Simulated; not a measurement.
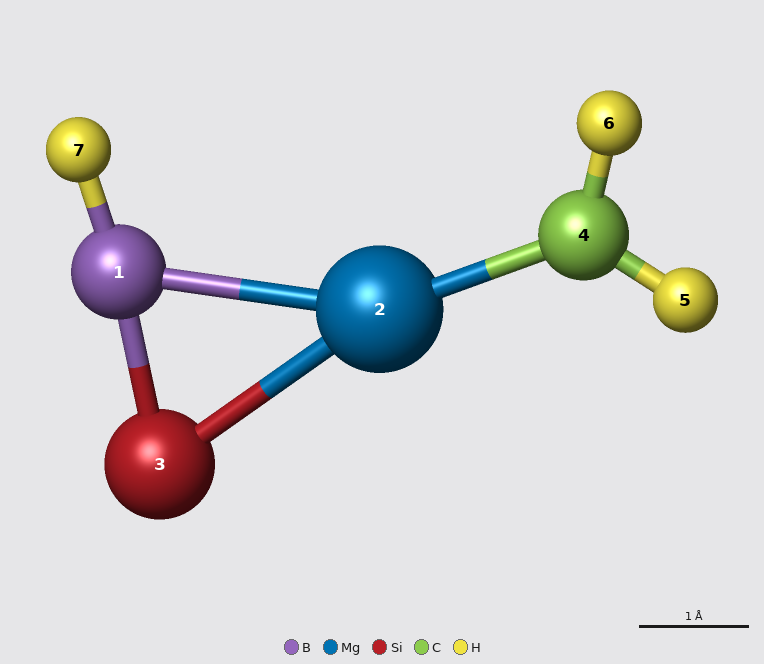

The atoms are numbered. The computed structure is the end point of a PBE-D4/def2-SVP optimisation. No frequency run is at hand to confirm it as a minimum.

Give the bond lengths.

```tsv
bond	length (Å)
B1–Mg2	2.450
B1–Si3	1.869
B1–H7	1.214
Mg2–Si3	2.610
Mg2–C4	2.080
C4–H5	1.112
C4–H6	1.112
```

Time and hardware: a run of the calculation behind this (7 atoms in its input) needed 26 s of wall time on 2 threads of Arm Neoverse V2. The host was shared, and the program was a development build.
